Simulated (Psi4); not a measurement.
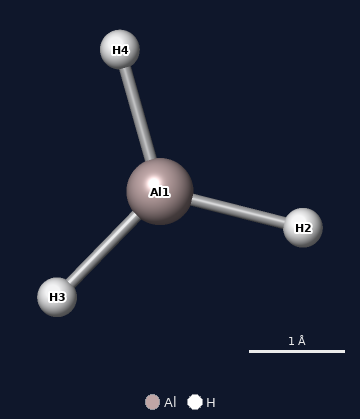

The structure as given in the input (ball-and-stick view, seen on its broad side; atoms are numbered from 1 in the order of the input). Sticks mark near contacts.

**AlH₃ (charge −1): energy and gradient calculation**

System: AlH₃, charge −1, multiplicity 2.
Method: wB97X/aug-cc-pVTZ, UKS (Psi4 1.11).

The geometry is that of the parent species in another charge or spin state. The geometry comes from this level: GFN2-xTB.

What the program printed:
```
gradient() will perform analytic gradient computation.

   => Loading Basis Set <=

    Name: AUG-CC-PVTZ
    Role: ORBITAL
    Keyword: BASIS

         ---------------------------------------------------------
                                   SCF
                              UKS Reference
                        1 Threads,   1525 MiB Core
         ---------------------------------------------------------

  ==> Geometry <==

    Molecular point group: c1
    Full point group: C1

    Geometry (in Bohr), charge = -1, multiplicity = 2:

       Center              X                  Y                   Z               Mass
    ------------   -----------------  -----------------  -----------------  -----------------
         AL          -0.000018900000    -0.000037790000     0.000037790000    26.981538530000
         H            2.934083270000    -0.057674440000     0.027608900000     1.007825032230
         H           -1.416935550000     2.569725170000    -0.036131560000     1.007825032230
         H           -1.517128820000    -2.512012940000     0.008465970000     1.007825032230

  Running in c1 symmetry.

  Rotational constants: A =      4.62397  B =      4.62344  C =      2.31185 [cm^-1]
  Rotational constants: A = 138623.22863  B = 138607.32436  C =  69307.63823 [MHz]
  Nuclear repulsion =   13.879459649751499

  Charge       = -1
  Multiplicity = 2
  Electrons    = 17
  Nalpha       = 9
  Nbeta        = 8

  ==> Algorithm <==

  SCF Algorithm Type is PK.
  DIIS enabled.
  MOM disabled.
  Fractional occupation disabled.
  Guess Type is SAD.
  Energy threshold   = 1.00e-09
  Density threshold  = 1.00e-08
  Integral threshold = 1.00e-12

  ==> Primary Basis <==

  Basis Set: AUG-CC-PVTZ
    Blend: AUG-CC-PVTZ
    Number of shells: 43
    Number of basis functions: 119
    Number of Cartesian functions: 134
    Spherical Harmonics?: true
    Max angular momentum: 3

  ==> DFT Potential <==

   => LibXC <=

    Version 7.1.2

   => Composite Functional: WB97X <=

    wB97X Hyb-GGA Exchange-Correlation Functional

    Deriv               =              1
    GGA                 =           TRUE
    Meta                =          FALSE

    Exchange Hybrid     =           TRUE
    MP2 Hybrid          =          FALSE

   => Exchange-Correlation Functionals <=

    1.0000   wB97X range-separated functional

   => Exact (HF) Exchange <=

    0.8423            HF,LR [omega = 0.3000]
    0.1577               HF

   => LibXC Density Thresholds  <==

    XC_HYB_GGA_XC_WB97X:  1.00E-14

   => Molecular Quadrature <=

    Radial Scheme          =       TREUTLER
    Pruning Scheme         =           NONE
    Nuclear Scheme         =       TREUTLER

    Blocking Scheme        =         OCTREE
    BS radius alpha        =              1
    Pruning alpha          =              1
    Radial Points          =             99
    Spherical Points       =            590
    Total Points           =         227890
    Total Blocks           =           1693
    Max Points             =            256
    Max Functions          =            119
    Weights Tolerance      =       1.00E-15

  ==> Integral Setup <==

  Using in-core PK algorithm.
   Calculation information:
      Number of atoms:                   4
      Number of AO shells:              43
      Number of primitives:             97
      Number of atomic orbitals:       134
      Number of basis functions:       119

      Integral cutoff                 1.00e-12
      Number of threads:                 1

  Performing in-core PK
  Using 76480110 doubles for integral storage.
  We computed 447837 shell quartets total.
  Whereas there are 447931 unique shell quartets.

  Computing range-separated integrals for PK
  We computed 447837 wK shell quartets total.
  Whereas there are 447931 wK unique shell quartets.

  ==> DiskJK: Disk-Based J/K Matrices <==

    J tasked:                  Yes
    K tasked:                  Yes
    wK tasked:                 Yes
    Omega:               3.000E-01
    Memory [MiB]:             1029
    Schwarz Cutoff:          1E-12

  Cached 14.3% of DFT collocation blocks in 0.104 [GiB].

  Minimum eigenvalue in the overlap matrix is 3.7789801230E-04.
  Reciprocal condition number of the overlap matrix is 4.9942779858E-05.
    Using symmetric orthogonalization.

  ==> Pre-Iterations <==

  SCF Guess: Superposition of Atomic Densities via on-the-fly atomic UHF (no occupation information).

   -------------------------
    Irrep   Nso     Nmo
   -------------------------
     A        119     119
   -------------------------
    Total     119     119
   -------------------------

  ==> Iterations <==

                        Total Energy        Delta E     RMS |[F,P]|

   @UKS iter SAD:  -243.60370144171731   -2.43604e+02   0.00000e+00
   @UKS iter   1:  -244.14769568520677   -5.43994e-01   2.11045e-03 ADIIS/DIIS
   @UKS iter   2:  -244.19222392279440   -4.45282e-02   9.69161e-04 ADIIS/DIIS
   @UKS iter   3:  -244.19616537296145   -3.94145e-03   1.31902e-04 ADIIS/DIIS
   @UKS iter   4:  -244.19688271325464   -7.17340e-04   6.36488e-05 DIIS
   @UKS iter   5:  -244.19731570534722   -4.32992e-04   3.36469e-05 DIIS
   @UKS iter   6:  -244.19749425535520   -1.78550e-04   1.24709e-05 DIIS
   @UKS iter   7:  -244.19752024711582   -2.59918e-05   3.00100e-06 DIIS
   @UKS iter   8:  -244.19752100563625   -7.58520e-07   5.43761e-07 DIIS
   @UKS iter   9:  -244.19752101922856   -1.35923e-08   1.22376e-07 DIIS
   @UKS iter  10:  -244.19752101984784   -6.19281e-10   1.84772e-08 DIIS
   @UKS iter  11:  -244.19752101985875   -1.09139e-11   3.42375e-09 DIIS
  Energy and wave function converged.

  ==> Post-Iterations <==

   Electrons on quadrature grid:
      Nalpha   =    8.9986597756 ; deviation = -1.340e-03
      Nbeta    =    7.9999991901 ; deviation = -8.099e-07
      Ntotal   =   16.9986589657 ; deviation = -1.341e-03

   @Spin Contamination Metric:   2.241740910E-03
   @S^2 Expected:                7.500000000E-01
   @S^2 Observed:                7.522417409E-01
   @S   Expected:                5.000000000E-01
   @S   Observed:                5.000000000E-01

    Orbital Energies [Eh]
    ---------------------

    Alpha Occupied:

       1A    -55.832594     2A     -4.017394     3A     -2.570664
       4A     -2.565009     5A     -2.565009     6A     -0.349642
       7A     -0.215000     8A     -0.214994     9A     -0.003154

    Alpha Virtual:

      10A      0.112897    11A      0.112898    12A      0.150048
      13A      0.155090    14A      0.174334    15A      0.201886
      16A      0.201887    17A      0.226006    18A      0.226006
      19A      0.232985    20A      0.232985    21A      0.252268
      22A      0.328990    23A      0.339737    24A      0.361319
      25A      0.361321    26A      0.398654    27A      0.398654
      28A      0.418703    29A      0.419163    30A      0.419164
      31A      0.457724    32A      0.478786    33A      0.478788
      34A      0.487495    35A      0.490115    36A      0.490115
      37A      0.510908    38A      0.569585    39A      0.569586
      40A      0.590526    41A      0.606082    42A      0.606085
      43A      0.630215    44A      0.630219    45A      0.657046
      46A      0.718770    47A      0.729192    48A      0.788531
      49A      0.788531    50A      0.867843    51A      0.885825
      52A      0.885839    53A      0.988089    54A      1.045866
      55A      1.054764    56A      1.054769    57A      1.061162
      58A      1.067345    59A      1.067351    60A      1.073460
      61A      1.083034    62A      1.083036    63A      1.152541
      64A      1.152549    65A      1.177833    66A      1.177845
      67A      1.211770    68A      1.228642    69A      1.228644
      70A      1.300724    71A      1.300733    72A      1.313663
      73A      1.366736    74A      1.384046    75A      1.411762
      76A      1.411783    77A      1.422496    78A      1.422507
      79A      1.633059    80A      1.656696    81A      1.761788
      82A      1.761821    83A      1.777084    84A      1.777134
      85A      1.915671    86A      2.081837    87A      2.081855
      88A      2.188646    89A      2.546095    90A      2.825528
      91A      2.825537    92A      3.087984    93A      3.279119
      94A      3.279140    95A      3.958841    96A      3.978527
      97A      4.027079    98A      4.027086    99A      4.030073
     100A      4.030207   101A      4.030215   102A      4.101424
     103A      4.101433   104A      4.113651   105A      4.113654
     106A      4.204473   107A      4.241202   108A      4.343847
     109A      4.343870   110A      4.352611   111A      4.352645
     112A      4.374091   113A      4.380836   114A      4.443776
     115A      4.443792   116A      4.899655   117A      5.060538
     118A      5.060561   119A      5.455407

    Beta Occupied:

       1A    -55.831427     2A     -4.016460     3A     -2.567351
       4A     -2.564346     5A     -2.564346     6A     -0.336572
       7A     -0.214762     8A     -0.214756

    Beta Virtual:

       9A      0.174846    10A      0.196881    11A      0.197271
      12A      0.214266    13A      0.252005    14A      0.252024
      15A      0.255710    16A      0.255717    17A      0.261086
      18A      0.289200    19A      0.289204    20A      0.294014
      21A      0.302710    22A      0.367925    23A      0.382908
      24A      0.382932    25A      0.414806    26A      0.414830
      27A      0.418726    28A      0.454482    29A      0.455259
      30A      0.464505    31A      0.464506    32A      0.471031
      33A      0.471050    34A      0.471059    35A      0.473681
      36A      0.473689    37A      0.527317    38A      0.564406
      39A      0.564407    40A      0.613239    41A      0.619800
      42A      0.619807    43A      0.633007    44A      0.633013
      45A      0.658223    46A      0.714507    47A      0.720677
      48A      0.793248    49A      0.793267    50A      0.856720
      51A      0.884515    52A      0.884527    53A      0.987141
      54A      1.042917    55A      1.045020    56A      1.045025
      57A      1.062773    58A      1.069788    59A      1.069795
      60A      1.071019    61A      1.081286    62A      1.081289
      63A      1.153861    64A      1.153869    65A      1.183158
      66A      1.183169    67A      1.219395    68A      1.233231
      69A      1.233233    70A      1.301999    71A      1.302008
      72A      1.317739    73A      1.366417    74A      1.386965
      75A      1.417155    76A      1.417176    77A      1.428938
      78A      1.428948    79A      1.637152    80A      1.658959
      81A      1.767808    82A      1.767842    83A      1.778758
      84A      1.778808    85A      1.915167    86A      2.084636
      87A      2.084657    88A      2.192460    89A      2.556270
      90A      2.829871    91A      2.829881    92A      3.087949
      93A      3.277621    94A      3.277642    95A      3.958054
      96A      3.976003    97A      4.026345    98A      4.026352
      99A      4.029612   100A      4.029619   101A      4.029677
     102A      4.100303   103A      4.100312   104A      4.111720
     105A      4.111723   106A      4.202758   107A      4.240317
     108A      4.342369   109A      4.342392   110A      4.350368
     111A      4.350402   112A      4.375142   113A      4.379917
     114A      4.441348   115A      4.441363   116A      4.898574
     117A      5.059970   118A      5.059993   119A      5.459195

    Final Occupation by Irrep:
              A
    DOCC [     8 ]
    SOCC [     1 ]
    NA   [     9 ]
    NB   [     8 ]

  @UKS Final Energy:  -244.19752101985875

   => Energetics <=

    Nuclear Repulsion Energy =             13.8794596497514995
    One-Electron Energy =                -369.6480415559493622
    Two-Electron Energy =                 126.1917612489487794
    DFT Exchange-Correlation Energy =     -14.6207003626096483
    Empirical Dispersion Energy =           0.0000000000000000
    VV10 Nonlocal Energy =                  0.0000000000000000
    Total Energy =                       -244.1975210198587547

  UHF NO Occupations:
  HONO-2 :    7  A 1.9998825
  HONO-1 :    8  A 1.9991142
  HONO-0 :    9  A 1.0000000
  LUNO+0 :   10  A 0.0008858
  LUNO+1 :   11  A 0.0001175
  LUNO+2 :   12  A 0.0001175
  LUNO+3 :   13  A 0.0000003

Computation Completed

Properties will be evaluated at   0.000000,   0.000000,   0.000000 [a0]

Properties computed using the SCF density matrix

 Multipole Moments:

 ------------------------------------------------------------------------------------
     Multipole            Electronic (a.u.)      Nuclear  (a.u.)        Total (a.u.)
 ------------------------------------------------------------------------------------

 L = 1.  Multiply by 2.5417464519 to convert [e a0] to [Debye]
 Dipole X            :          0.0001939           -0.0002268           -0.0000329
 Dipole Y            :          0.0004191           -0.0004535           -0.0000344
 Dipole Z            :         -0.0006442            0.0004346           -0.0002097
 Magnitude           :                                                    0.0002150

 ------------------------------------------------------------------------------------

	total time  =         22 seconds =       0.37 minutes

         ------------------------------------------------------------
                                   SCF GRAD
         ------------------------------------------------------------

  ==> Geometry <==

    Molecular point group: c1
    Full point group: C1

    Geometry (in Bohr), charge = -1, multiplicity = 2:

       Center              X                  Y                   Z               Mass
    ------------   -----------------  -----------------  -----------------  -----------------
         AL          -0.000018900000    -0.000037790000     0.000037790000    26.981538530000
         H            2.934083270000    -0.057674440000     0.027608900000     1.007825032230
         H           -1.416935550000     2.569725170000    -0.036131560000     1.007825032230
         H           -1.517128820000    -2.512012940000     0.008465970000     1.007825032230

  Nuclear repulsion =   13.879459649751499

  ==> Basis Set <==

  Basis Set: AUG-CC-PVTZ
    Blend: AUG-CC-PVTZ
    Number of shells: 43
    Number of basis functions: 119
    Number of Cartesian functions: 134
    Spherical Harmonics?: true
    Max angular momentum: 3

  ==> DirectJKGrad: Integral-Direct SCF Gradients <==

    Gradient:                    1
    J tasked:                  Yes
    K tasked:                  Yes
    wK tasked:                 Yes
    Omega:               3.000E-01
    Integrals threads:           1
    Schwarz Cutoff:          1E-12

  ==> DFT Potential <==

   => LibXC <=

    Version 7.1.2

   => Composite Functional: WB97X <=

    wB97X Hyb-GGA Exchange-Correlation Functional

    Deriv               =              1
    GGA                 =           TRUE
    Meta                =          FALSE

    Exchange Hybrid     =           TRUE
    MP2 Hybrid          =          FALSE

   => Exchange-Correlation Functionals <=

    1.0000   wB97X range-separated functional

   => Exact (HF) Exchange <=

    0.8423            HF,LR [omega = 0.3000]
    0.1577               HF

   => LibXC Density Thresholds  <==

    XC_HYB_GGA_XC_WB97X:  1.00E-14

   => Molecular Quadrature <=

    Radial Scheme          =       TREUTLER
    Pruning Scheme         =           NONE
    Nuclear Scheme         =       TREUTLER

    Blocking Scheme        =         OCTREE
    BS radius alpha        =              1
    Pruning alpha          =              1
    Radial Points          =             99
    Spherical Points       =            590
    Total Points           =         227890
    Total Blocks           =           1693
    Max Points             =            256
    Max Functions          =            119
    Weights Tolerance      =       1.00E-15

  -Total Gradient:
     Atom            X                  Y                   Z
    ------   -----------------  -----------------  -----------------
       1       -0.000021718723    -0.000018976261    -0.000003188777
       2       -0.014792987609     0.000290548937    -0.000138238635
       3        0.007147562673    -0.012966616757     0.000183254768
       4        0.007665614748     0.012695443971    -0.000041844910

	total time  =         16 seconds =       0.27 minutes

Properties will be evaluated at   0.000000,   0.000000,   0.000000 [a0]
OEProp: No title given, name of density matrix used for the following properties is 'SCF alpha density'

 Multipole Moments:

 ------------------------------------------------------------------------------------
     Multipole            Electronic (a.u.)      Nuclear  (a.u.)        Total (a.u.)
 ------------------------------------------------------------------------------------

 L = 1.  Multiply by 2.5417464519 to convert [e a0] to [Debye]
 Dipole X            :          0.0001939           -0.0002268           -0.0000329
 Dipole Y            :          0.0004191           -0.0004535           -0.0000344
 Dipole Z            :         -0.0006442            0.0004346           -0.0002097
 Magnitude           :                                                    0.0002150

 L = 2.  Multiply by 1.3450342976 to convert [e a0^2] to [Debye ang]
 Quadrupole XX       :        -34.2527567           12.9182308          -21.3345259
 Quadrupole XY       :         -0.0000102            0.0006907            0.0006805
 Quadrupole XZ       :         -0.0598076            0.1193589            0.0595513
 Quadrupole YY       :        -34.2511505           12.9170228          -21.3341277
 Quadrupole YZ       :          0.0579691           -0.1157072           -0.0577381
 Quadrupole ZZ       :        -27.7811690            0.0021394          -27.7790295
 Traceless XX        :         -2.1577313            4.3057665            2.1480352
 Traceless YY        :         -2.1561251            4.3045585            2.1484333
 Traceless ZZ        :          4.3138564           -8.6103249           -4.2964685

 ------------------------------------------------------------------------------------
  Lowdin Charges: (a.u.)
   Center  Symbol    Alpha    Beta     Spin     Total
       1    AL     6.71597  6.02057  0.69540  0.26347
       2     H     0.76133  0.65980  0.10153 -0.42113
       3     H     0.76134  0.65981  0.10153 -0.42115
       4     H     0.76137  0.65983  0.10154 -0.42120

  Total alpha =  9.00000, Total beta =  8.00000, Total charge = -1.00000
```

This output came from the following input.

The input (run.py):
```python
import psi4

psi4.set_memory('1600 MB')
psi4.set_num_threads(1)
psi4.core.set_output_file('run.log', False)

molecule = psi4.geometry("""
-1 2
Al    -0.00001890    -0.00003779     0.00003779
H      2.93408327    -0.05767444     0.02760890
H     -1.41693555     2.56972517    -0.03613156
H     -1.51712882    -2.51201294     0.00846597
units bohr
symmetry c1
no_reorient
no_com
""")

psi4.set_options({
    'reference': 'uks',
    'puream': True,
    'e_convergence': 1e-09,
    'd_convergence': 1e-08,
    'scf_type': 'pk',
    'dft_radial_points': 99,
    'dft_spherical_points': 590,
    'maxiter': 200,
})

e, wfn = psi4.gradient("wb97x/aug-cc-pVTZ", return_wfn=True)
psi4.oeprop(wfn, "LOWDIN_CHARGES", "QUADRUPOLE", "DIPOLE")
print('gradient / Eh bohr^-1')
print(e.np.round(6))
print(f'energy = {wfn.energy():.10f} Eh')
for k, v in sorted(psi4.core.scalar_variables().items()):
    print(f'{k:45s} {v:18.10f}')
```

Command:
```bash
python run.py
```

Results in brief:

```csv
quantity,value
outcome,converged
total energy,−244.197521 hartree
basis functions,119
largest force,0.763 eV/Å
⟨S²⟩,0.752
hardware,"1 thread of AMD EPYC (Zen 5), 16 GiB of memory available, shared host"
wall time,38 s
peak memory,1.1 GiB
```
